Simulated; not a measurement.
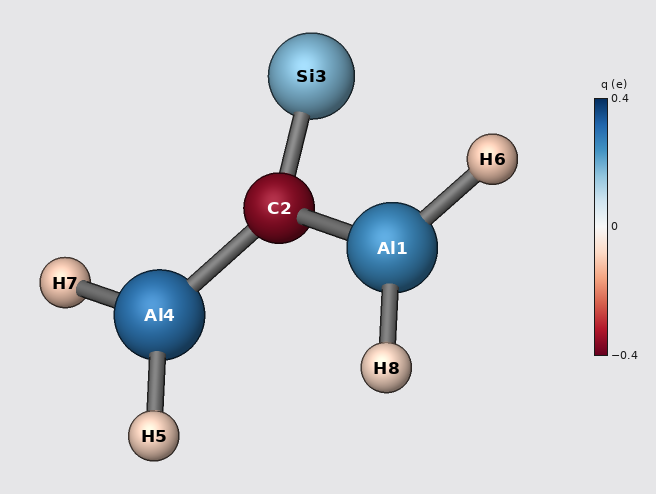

Atoms are coloured by their Mulliken charges. The computed structure is the end point of a PBE0-D4/def2-TZVP optimisation. No frequency run is at hand to confirm it as a minimum. Method: RKS PBE0-D4/def2-TZVP.

Question: Which atom carries the highest charge (most positive or least negative)?

Answer: Al4 (0.29 e).

Question: And the lowest?

Answer: C2 (−0.36 e).

Give the Mulliken charges atom by atom.

| atom | value (e) |
| --- | --- |
| Al1 | 0.26 |
| C2 | −0.36 |
| Si3 | 0.18 |
| Al4 | 0.29 |
| H5 | −0.08 |
| H6 | −0.10 |
| H7 | −0.10 |
| H8 | −0.08 |

Mulliken values depend strongly on the basis set and can even reverse the polarity of a bond.

Timing: the PBE0-D4/def2-TZVP run behind this (8 atoms in its input) took 2.2 min (wall time) on 2 threads of Arm Neoverse V1. The host was shared, so the time is rough. The program was a development build.
